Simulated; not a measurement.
## Molecular dynamics, with input and output: SiH$_{5}$O$_{4}$F (part 1 of 3)

SiH$_{5}$O$_{4}$F, computed with RKS PBE/def2-SVP.

It belongs to a series of runs on one base structure; here: dynamics from the highest image of the converged band. Figures and captions count atoms from 1; the log counts them from 0 in places.

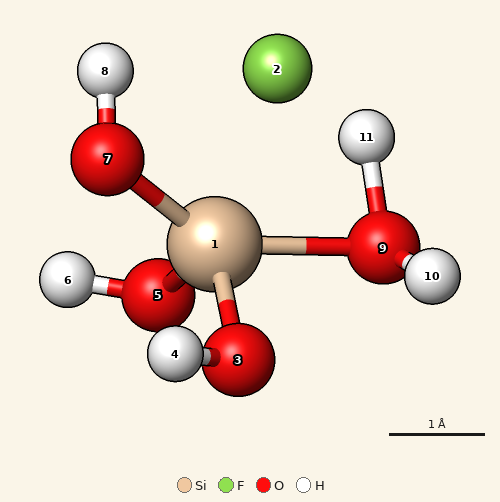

The structure as given in the input (ball-and-stick view, seen at a tilt; atoms are numbered from 1 in the order of the input). Bond lengths as drawn: H–O 0.97 to 1.18 Å and O–Si 1.66 to 1.82 Å.

**The input**
```yaml
crystal:
  periodic: [false, false, false]
  atoms:
    - { symbol: Si, position_ang: [0.191233, 0.216736, -0.013291] }
    - { symbol: F, position_ang: [-0.610498, 0.17624, 1.88056] }
    - { symbol: O, position_ang: [1.61617, -0.022121, -0.887691] }
    - { symbol: H, position_ang: [1.612613, -0.901274, -1.30596] }
    - { symbol: O, position_ang: [-0.856036, 1.314313, -0.692655] }
    - { symbol: H, position_ang: [-1.59188, 0.880046, -1.15719] }
    - { symbol: O, position_ang: [-0.381713, -1.366479, -0.092303] }
    - { symbol: H, position_ang: [-1.000775, -1.55676, 0.63585] }
    - { symbol: O, position_ang: [1.070214, 1.35899, 1.104659] }
    - { symbol: H, position_ang: [2.019301, 1.126645, 1.135926] }
    - { symbol: H, position_ang: [0.327373, 0.901162, 1.906097] }
basis:
  gaussian: { orbitals: def2-SVP }
hamiltonian:
  xc: pbe
md:
  timestep: 0.5
  n_steps: 200
  ensemble: nve
  temperature: 300.0
  initial_velocities: maxwell_boltzmann
  seed: 4833
```

Command:
```bash
dft run input.yaml --threads 4 --pin off --max-ram 5120MiB --backend cpu --events-out ev --progress --plain --runs-dir out
```

**Log**
```
Engine: dft, aarch64-unknown-linux-gnu
Functional definition: PBE
  parameter kappa = 0.804
  parameter beta = 0.06672455060314922
  exchange = pbe_x(kappa = kappa, mu = beta*pi^2/3)
  correlation = pbe_c(beta = beta)
1206 factors; their error is unknown
mean field evaluation 1: about -18825.6795 eV, gradient 1.0e2 eV
mean field evaluation 2: about -18785.8902 eV, gradient 1.8e2 eV
mean field evaluation 4: about -18842.2366 eV, gradient 1.1e1 eV
mean field evaluation 8: about -18842.4021 eV, gradient 2.3e-1 eV
mean field evaluation 16: about -18842.3412 eV, gradient 4.4e-4 eV
mean field -18842.34120889 eV, -692.4432676291 hartree, gradient 6.5e-5 eV, S^2 0.000000; 0 other end points of the search recorded, 0 dependent functions left out
the calculation of the forces begins
reference -18842.34123962 eV, -692.4432687583 hartree; 30, 30 occupied and 83, 83 virtual orbitals, 1206 factors
md step     0: t =     0.00 fs  T =   300.0 K  F+E_penalty+E_count = -18842.34120889 eV  E_kin = 0.349002 eV  conserved = -18841.99220689 eV  (28 SCF iters)
these checks for a lower state are left out or cut short: starts, cluster_reference, orbital_swaps, neighbouring_geometries, increment
1206 factors; their error is unknown
mean field -18842.33458572 eV, -692.4430242320 hartree, gradient 1.2e-5 eV, S^2 0.000000; 0 other end points of the search recorded, 0 dependent functions left out
the calculation of the forces begins
reference -18842.33461643 eV, -692.4430253608 hartree; 30, 30 occupied and 83, 83 virtual orbitals, 1206 factors
md step     1: t =     0.50 fs  T =   294.4 K  F+E_penalty+E_count = -18842.33458572 eV  E_kin = 0.342460 eV  conserved = -18841.99212561 eV  (29 SCF iters)
[... from here on the SCF iterations and repeated set-up lines of each step are left out, up to the last step ...]
md step     2: t =     1.00 fs  T =   279.3 K  F+E_penalty+E_count = -18842.31663019 eV  E_kin = 0.324879 eV  conserved = -18841.99175161 eV  (29 SCF iters)
md step     3: t =     1.50 fs  T =   259.7 K  F+E_penalty+E_count = -18842.29340024 eV  E_kin = 0.302140 eV  conserved = -18841.99126049 eV  (29 SCF iters)
md step     4: t =     2.00 fs  T =   242.2 K  F+E_penalty+E_count = -18842.27263566 eV  E_kin = 0.281716 eV  conserved = -18841.99092009 eV  (29 SCF iters)
md step     5: t =     2.50 fs  T =   231.0 K  F+E_penalty+E_count = -18842.25967837 eV  E_kin = 0.268761 eV  conserved = -18841.99091765 eV  (29 SCF iters)
md step     6: t =     3.00 fs  T =   226.5 K  F+E_penalty+E_count = -18842.25467209 eV  E_kin = 0.263452 eV  conserved = -18841.99122008 eV  (30 SCF iters)
md step     7: t =     3.50 fs  T =   224.7 K  F+E_penalty+E_count = -18842.25301822 eV  E_kin = 0.261402 eV  conserved = -18841.99161621 eV  (30 SCF iters)
md step     8: t =     4.00 fs  T =   220.6 K  F+E_penalty+E_count = -18842.24852427 eV  E_kin = 0.256642 eV  conserved = -18841.99188185 eV  (30 SCF iters)
md step     9: t =     4.50 fs  T =   210.6 K  F+E_penalty+E_count = -18842.23685939 eV  E_kin = 0.244955 eV  conserved = -18841.99190476 eV  (30 SCF iters)
md step    10: t =     5.00 fs  T =   194.0 K  F+E_penalty+E_count = -18842.21740256 eV  E_kin = 0.225704 eV  conserved = -18841.99169823 eV  (30 SCF iters)
md step    11: t =     5.50 fs  T =   173.5 K  F+E_penalty+E_count = -18842.19314727 eV  E_kin = 0.201791 eV  conserved = -18841.99135588 eV  (30 SCF iters)
md step    12: t =     6.00 fs  T =   153.2 K  F+E_penalty+E_count = -18842.16927098 eV  E_kin = 0.178262 eV  conserved = -18841.99100897 eV  (30 SCF iters)
md step    13: t =     6.50 fs  T =   137.8 K  F+E_penalty+E_count = -18842.15106293 eV  E_kin = 0.160273 eV  conserved = -18841.99079005 eV  (30 SCF iters)
md step    14: t =     7.00 fs  T =   129.8 K  F+E_penalty+E_count = -18842.14182846 eV  E_kin = 0.151037 eV  conserved = -18841.99079160 eV  (31 SCF iters)
md step    15: t =     7.50 fs  T =   129.3 K  F+E_penalty+E_count = -18842.14145213 eV  E_kin = 0.150427 eV  conserved = -18841.99102515 eV  (30 SCF iters)
md step    16: t =     8.00 fs  T =   133.1 K  F+E_penalty+E_count = -18842.14625870 eV  E_kin = 0.154855 eV  conserved = -18841.99140343 eV  (31 SCF iters)
md step    17: t =     8.50 fs  T =   136.4 K  F+E_penalty+E_count = -18842.15041041 eV  E_kin = 0.158646 eV  conserved = -18841.99176464 eV  (31 SCF iters)
md step    18: t =     9.00 fs  T =   134.5 K  F+E_penalty+E_count = -18842.14843686 eV  E_kin = 0.156503 eV  conserved = -18841.99193396 eV  (29 SCF iters)
md step    19: t =     9.50 fs  T =   125.6 K  F+E_penalty+E_count = -18842.13792937 eV  E_kin = 0.146125 eV  conserved = -18841.99180436 eV  (30 SCF iters)
md step    20: t =    10.00 fs  T =   111.5 K  F+E_penalty+E_count = -18842.12112201 eV  E_kin = 0.129710 eV  conserved = -18841.99141194 eV  (30 SCF iters)
md step    21: t =    10.50 fs  T =    97.4 K  F+E_penalty+E_count = -18842.10421289 eV  E_kin = 0.113254 eV  conserved = -18841.99095864 eV  (30 SCF iters)
md step    22: t =    11.00 fs  T =    89.0 K  F+E_penalty+E_count = -18842.09423023 eV  E_kin = 0.103521 eV  conserved = -18841.99070953 eV  (30 SCF iters)
md step    23: t =    11.50 fs  T =    89.6 K  F+E_penalty+E_count = -18842.09503108 eV  E_kin = 0.104222 eV  conserved = -18841.99080941 eV  (30 SCF iters)
md step    24: t =    12.00 fs  T =    97.9 K  F+E_penalty+E_count = -18842.10512393 eV  E_kin = 0.113946 eV  conserved = -18841.99117803 eV  (30 SCF iters)
md step    25: t =    12.50 fs  T =   109.4 K  F+E_penalty+E_count = -18842.11882940 eV  E_kin = 0.127240 eV  conserved = -18841.99158963 eV  (30 SCF iters)
md step    26: t =    13.00 fs  T =   118.5 K  F+E_penalty+E_count = -18842.12966342 eV  E_kin = 0.137821 eV  conserved = -18841.99184246 eV  (30 SCF iters)
md step    27: t =    13.50 fs  T =   121.7 K  F+E_penalty+E_count = -18842.13348730 eV  E_kin = 0.141632 eV  conserved = -18841.99185504 eV  (30 SCF iters)
md step    28: t =    14.00 fs  T =   118.8 K  F+E_penalty+E_count = -18842.12989037 eV  E_kin = 0.138231 eV  conserved = -18841.99165895 eV  (30 SCF iters)
md step    29: t =    14.50 fs  T =   112.1 K  F+E_penalty+E_count = -18842.12179089 eV  E_kin = 0.130440 eV  conserved = -18841.99135137 eV  (30 SCF iters)
md step    30: t =    15.00 fs  T =   105.6 K  F+E_penalty+E_count = -18842.11392230 eV  E_kin = 0.122864 eV  conserved = -18841.99105840 eV  (30 SCF iters)
md step    31: t =    15.50 fs  T =   103.1 K  F+E_penalty+E_count = -18842.11082269 eV  E_kin = 0.119920 eV  conserved = -18841.99090237 eV  (30 SCF iters)
md step    32: t =    16.00 fs  T =   106.5 K  F+E_penalty+E_count = -18842.11489417 eV  E_kin = 0.123933 eV  conserved = -18841.99096116 eV  (30 SCF iters)
md step    33: t =    16.50 fs  T =   115.2 K  F+E_penalty+E_count = -18842.12519430 eV  E_kin = 0.133965 eV  conserved = -18841.99122952 eV  (30 SCF iters)
md step    34: t =    17.00 fs  T =   125.4 K  F+E_penalty+E_count = -18842.13754722 eV  E_kin = 0.145938 eV  conserved = -18841.99160929 eV  (30 SCF iters)
md step    35: t =    17.50 fs  T =   132.5 K  F+E_penalty+E_count = -18842.14610570 eV  E_kin = 0.154166 eV  conserved = -18841.99193953 eV  (30 SCF iters)
md step    36: t =    18.00 fs  T =   132.2 K  F+E_penalty+E_count = -18842.14587288 eV  E_kin = 0.153815 eV  conserved = -18841.99205808 eV  (30 SCF iters)
md step    37: t =    18.50 fs  T =   123.2 K  F+E_penalty+E_count = -18842.13520697 eV  E_kin = 0.143331 eV  conserved = -18841.99187619 eV  (31 SCF iters)
md step    38: t =    19.00 fs  T =   108.0 K  F+E_penalty+E_count = -18842.11711896 eV  E_kin = 0.125672 eV  conserved = -18841.99144741 eV  (29 SCF iters)
md step    39: t =    19.50 fs  T =    92.3 K  F+E_penalty+E_count = -18842.09835118 eV  E_kin = 0.107374 eV  conserved = -18841.99097746 eV  (30 SCF iters)
md step    40: t =    20.00 fs  T =    82.1 K  F+E_penalty+E_count = -18842.08618032 eV  E_kin = 0.095456 eV  conserved = -18841.99072430 eV  (30 SCF iters)
md step    41: t =    20.50 fs  T =    80.5 K  F+E_penalty+E_count = -18842.08452098 eV  E_kin = 0.093698 eV  conserved = -18841.99082301 eV  (30 SCF iters)
md step    42: t =    21.00 fs  T =    86.6 K  F+E_penalty+E_count = -18842.09189171 eV  E_kin = 0.100702 eV  conserved = -18841.99119003 eV  (30 SCF iters)
md step    43: t =    21.50 fs  T =    95.4 K  F+E_penalty+E_count = -18842.10263977 eV  E_kin = 0.111041 eV  conserved = -18841.99159908 eV  (30 SCF iters)
md step    44: t =    22.00 fs  T =   101.9 K  F+E_penalty+E_count = -18842.11034609 eV  E_kin = 0.118503 eV  conserved = -18841.99184286 eV  (30 SCF iters)
md step    45: t =    22.50 fs  T =   102.5 K  F+E_penalty+E_count = -18842.11105085 eV  E_kin = 0.119219 eV  conserved = -18841.99183229 eV  (30 SCF iters)
md step    46: t =    23.00 fs  T =    97.3 K  F+E_penalty+E_count = -18842.10473725 eV  E_kin = 0.113139 eV  conserved = -18841.99159829 eV  (30 SCF iters)
md step    47: t =    23.50 fs  T =    89.1 K  F+E_penalty+E_count = -18842.09492358 eV  E_kin = 0.103672 eV  conserved = -18841.99125137 eV  (30 SCF iters)
md step    48: t =    24.00 fs  T =    82.5 K  F+E_penalty+E_count = -18842.08694194 eV  E_kin = 0.096004 eV  conserved = -18841.99093781 eV  (30 SCF iters)
md step    49: t =    24.50 fs  T =    81.5 K  F+E_penalty+E_count = -18842.08562749 eV  E_kin = 0.094837 eV  conserved = -18841.99079074 eV  (30 SCF iters)
md step    50: t =    25.00 fs  T =    88.0 K  F+E_penalty+E_count = -18842.09322516 eV  E_kin = 0.102347 eV  conserved = -18841.99087790 eV  (30 SCF iters)
md step    51: t =    25.50 fs  T =   100.7 K  F+E_penalty+E_count = -18842.10833317 eV  E_kin = 0.117161 eV  conserved = -18841.99117210 eV  (30 SCF iters)
md step    52: t =    26.00 fs  T =   115.9 K  F+E_penalty+E_count = -18842.12635702 eV  E_kin = 0.134799 eV  conserved = -18841.99155793 eV  (30 SCF iters)
md step    53: t =    26.50 fs  T =   128.5 K  F+E_penalty+E_count = -18842.14133405 eV  E_kin = 0.149458 eV  conserved = -18841.99187639 eV  (30 SCF iters)
md step    54: t =    27.00 fs  T =   134.5 K  F+E_penalty+E_count = -18842.14844030 eV  E_kin = 0.156458 eV  conserved = -18841.99198190 eV  (30 SCF iters)
md step    55: t =    27.50 fs  T =   132.8 K  F+E_penalty+E_count = -18842.14625561 eV  E_kin = 0.154453 eV  conserved = -18841.99180216 eV  (30 SCF iters)
md step    56: t =    28.00 fs  T =   125.9 K  F+E_penalty+E_count = -18842.13780844 eV  E_kin = 0.146412 eV  conserved = -18841.99139670 eV  (30 SCF iters)
md step    57: t =    28.50 fs  T =   119.1 K  F+E_penalty+E_count = -18842.12955316 eV  E_kin = 0.138588 eV  conserved = -18841.99096485 eV  (30 SCF iters)
md step    58: t =    29.00 fs  T =   118.2 K  F+E_penalty+E_count = -18842.12823467 eV  E_kin = 0.137478 eV  conserved = -18841.99075666 eV  (29 SCF iters)
md step    59: t =    29.50 fs  T =   125.7 K  F+E_penalty+E_count = -18842.13710390 eV  E_kin = 0.146204 eV  conserved = -18841.99090007 eV  (30 SCF iters)
md step    60: t =    30.00 fs  T =   139.9 K  F+E_penalty+E_count = -18842.15400679 eV  E_kin = 0.162707 eV  conserved = -18841.99129991 eV  (30 SCF iters)
md step    61: t =    30.50 fs  T =   155.7 K  F+E_penalty+E_count = -18842.17279707 eV  E_kin = 0.181083 eV  conserved = -18841.99171359 eV  (30 SCF iters)
md step    62: t =    31.00 fs  T =   167.7 K  F+E_penalty+E_count = -18842.18698851 eV  E_kin = 0.195065 eV  conserved = -18841.99192365 eV  (30 SCF iters)
md step    63: t =    31.50 fs  T =   173.0 K  F+E_penalty+E_count = -18842.19312062 eV  E_kin = 0.201269 eV  conserved = -18841.99185147 eV  (30 SCF iters)
md step    64: t =    32.00 fs  T =   172.4 K  F+E_penalty+E_count = -18842.19207199 eV  E_kin = 0.200511 eV  conserved = -18841.99156058 eV  (30 SCF iters)
md step    65: t =    32.50 fs  T =   169.3 K  F+E_penalty+E_count = -18842.18815740 eV  E_kin = 0.196958 eV  conserved = -18841.99119956 eV  (30 SCF iters)
md step    66: t =    33.00 fs  T =   168.4 K  F+E_penalty+E_count = -18842.18684591 eV  E_kin = 0.195915 eV  conserved = -18841.99093129 eV  (29 SCF iters)
md step    67: t =    33.50 fs  T =   173.1 K  F+E_penalty+E_count = -18842.19222151 eV  E_kin = 0.201353 eV  conserved = -18841.99086837 eV  (29 SCF iters)
md step    68: t =    34.00 fs  T =   184.1 K  F+E_penalty+E_count = -18842.20521437 eV  E_kin = 0.214181 eV  conserved = -18841.99103338 eV  (28 SCF iters)
md step    69: t =    34.50 fs  T =   199.3 K  F+E_penalty+E_count = -18842.22323579 eV  E_kin = 0.231877 eV  conserved = -18841.99135846 eV  (28 SCF iters)
md step    70: t =    35.00 fs  T =   214.5 K  F+E_penalty+E_count = -18842.24123930 eV  E_kin = 0.249522 eV  conserved = -18841.99171776 eV  (28 SCF iters)
md step    71: t =    35.50 fs  T =   225.0 K  F+E_penalty+E_count = -18842.25371419 eV  E_kin = 0.261745 eV  conserved = -18841.99196942 eV  (29 SCF iters)
md step    72: t =    36.00 fs  T =   227.7 K  F+E_penalty+E_count = -18842.25692709 eV  E_kin = 0.264929 eV  conserved = -18841.99199811 eV  (29 SCF iters)
md step    73: t =    36.50 fs  T =   222.6 K  F+E_penalty+E_count = -18842.25070473 eV  E_kin = 0.258943 eV  conserved = -18841.99176201 eV  (29 SCF iters)
md step    74: t =    37.00 fs  T =   212.9 K  F+E_penalty+E_count = -18842.23898542 eV  E_kin = 0.247642 eV  conserved = -18841.99134326 eV  (29 SCF iters)
md step    75: t =    37.50 fs  T =   204.1 K  F+E_penalty+E_count = -18842.22842614 eV  E_kin = 0.237475 eV  conserved = -18841.99095082 eV  (29 SCF iters)
md step    76: t =    38.00 fs  T =   201.4 K  F+E_penalty+E_count = -18842.22514726 eV  E_kin = 0.234330 eV  conserved = -18841.99081745 eV  (28 SCF iters)
md step    77: t =    38.50 fs  T =   206.5 K  F+E_penalty+E_count = -18842.23122511 eV  E_kin = 0.240192 eV  conserved = -18841.99103266 eV  (30 SCF iters)
md step    78: t =    39.00 fs  T =   216.5 K  F+E_penalty+E_count = -18842.24337009 eV  E_kin = 0.251905 eV  conserved = -18841.99146543 eV  (29 SCF iters)
md step    79: t =    39.50 fs  T =   226.1 K  F+E_penalty+E_count = -18842.25488652 eV  E_kin = 0.263023 eV  conserved = -18841.99186334 eV  (30 SCF iters)
md step    80: t =    40.00 fs  T =   229.9 K  F+E_penalty+E_count = -18842.25948479 eV  E_kin = 0.267458 eV  conserved = -18841.99202650 eV  (30 SCF iters)
md step    81: t =    40.50 fs  T =   225.6 K  F+E_penalty+E_count = -18842.25438770 eV  E_kin = 0.262481 eV  conserved = -18841.99190697 eV  (30 SCF iters)
md step    82: t =    41.00 fs  T =   214.5 K  F+E_penalty+E_count = -18842.24118608 eV  E_kin = 0.249593 eV  conserved = -18841.99159268 eV  (30 SCF iters)
md step    83: t =    41.50 fs  T =   200.6 K  F+E_penalty+E_count = -18842.22456092 eV  E_kin = 0.233323 eV  conserved = -18841.99123793 eV  (30 SCF iters)
md step    84: t =    42.00 fs  T =   188.2 K  F+E_penalty+E_count = -18842.20991492 eV  E_kin = 0.218927 eV  conserved = -18841.99098829 eV  (30 SCF iters)
md step    85: t =    42.50 fs  T =   180.7 K  F+E_penalty+E_count = -18842.20109324 eV  E_kin = 0.210166 eV  conserved = -18841.99092720 eV  (30 SCF iters)
md step    86: t =    43.00 fs  T =   178.8 K  F+E_penalty+E_count = -18842.19904599 eV  E_kin = 0.207988 eV  conserved = -18841.99105769 eV  (30 SCF iters)
md step    87: t =    43.50 fs  T =   180.9 K  F+E_penalty+E_count = -18842.20174816 eV  E_kin = 0.210432 eV  conserved = -18841.99131651 eV  (30 SCF iters)
md step    88: t =    44.00 fs  T =   183.6 K  F+E_penalty+E_count = -18842.20519490 eV  E_kin = 0.213594 eV  conserved = -18841.99160074 eV  (30 SCF iters)
md step    89: t =    44.50 fs  T =   183.3 K  F+E_penalty+E_count = -18842.20505332 eV  E_kin = 0.213261 eV  conserved = -18841.99179189 eV  (30 SCF iters)
md step    90: t =    45.00 fs  T =   177.7 K  F+E_penalty+E_count = -18842.19853005 eV  E_kin = 0.206741 eV  conserved = -18841.99178925 eV  (30 SCF iters)
md step    91: t =    45.50 fs  T =   167.1 K  F+E_penalty+E_count = -18842.18592128 eV  E_kin = 0.194367 eV  conserved = -18841.99155434 eV  (30 SCF iters)
md step    92: t =    46.00 fs  T =   154.7 K  F+E_penalty+E_count = -18842.17110833 eV  E_kin = 0.179943 eV  conserved = -18841.99116544 eV  (30 SCF iters)
md step    93: t =    46.50 fs  T =   145.6 K  F+E_penalty+E_count = -18842.16023318 eV  E_kin = 0.169411 eV  conserved = -18841.99082193 eV  (30 SCF iters)
md step    94: t =    47.00 fs  T =   144.3 K  F+E_penalty+E_count = -18842.15860865 eV  E_kin = 0.167868 eV  conserved = -18841.99074068 eV  (30 SCF iters)
md step    95: t =    47.50 fs  T =   151.7 K  F+E_penalty+E_count = -18842.16747178 eV  E_kin = 0.176480 eV  conserved = -18841.99099167 eV  (30 SCF iters)
md step    96: t =    48.00 fs  T =   164.6 K  F+E_penalty+E_count = -18842.18296107 eV  E_kin = 0.191529 eV  conserved = -18841.99143239 eV  (31 SCF iters)
md step    97: t =    48.50 fs  T =   177.5 K  F+E_penalty+E_count = -18842.19826238 eV  E_kin = 0.206451 eV  conserved = -18841.99181187 eV  (30 SCF iters)
md step    98: t =    49.00 fs  T =   185.2 K  F+E_penalty+E_count = -18842.20739450 eV  E_kin = 0.215450 eV  conserved = -18841.99194428 eV  (28 SCF iters)
md step    99: t =    49.50 fs  T =   185.9 K  F+E_penalty+E_count = -18842.20810019 eV  E_kin = 0.216303 eV  conserved = -18841.99179747 eV  (30 SCF iters)
md step   100: t =    50.00 fs  T =   181.3 K  F+E_penalty+E_count = -18842.20244085 eV  E_kin = 0.210970 eV  conserved = -18841.99147122 eV  (31 SCF iters)
md step   101: t =    50.50 fs  T =   175.5 K  F+E_penalty+E_count = -18842.19533351 eV  E_kin = 0.204211 eV  conserved = -18841.99112244 eV  (29 SCF iters)
md step   102: t =    51.00 fs  T =   173.0 K  F+E_penalty+E_count = -18842.19213392 eV  E_kin = 0.201242 eV  conserved = -18841.99089194 eV  (30 SCF iters)
md step   103: t =    51.50 fs  T =   176.7 K  F+E_penalty+E_count = -18842.19640871 eV  E_kin = 0.205548 eV  conserved = -18841.99086045 eV  (30 SCF iters)
md step   104: t =    52.00 fs  T =   187.1 K  F+E_penalty+E_count = -18842.20864241 eV  E_kin = 0.217609 eV  conserved = -18841.99103391 eV  (30 SCF iters)
md step   105: t =    52.50 fs  T =   201.8 K  F+E_penalty+E_count = -18842.22613105 eV  E_kin = 0.234776 eV  conserved = -18841.99135461 eV  (30 SCF iters)
md step   106: t =    53.00 fs  T =   216.8 K  F+E_penalty+E_count = -18842.24391439 eV  E_kin = 0.252194 eV  conserved = -18841.99172067 eV  (31 SCF iters)
```

Cost: the PBE/def2-SVP dynamics run behind this (11 atoms in its input) took 3.6 min of wall time on 4 threads of Arm Neoverse V1, with a peak memory of 0.16 GiB. The host was shared, and the program was a development build.
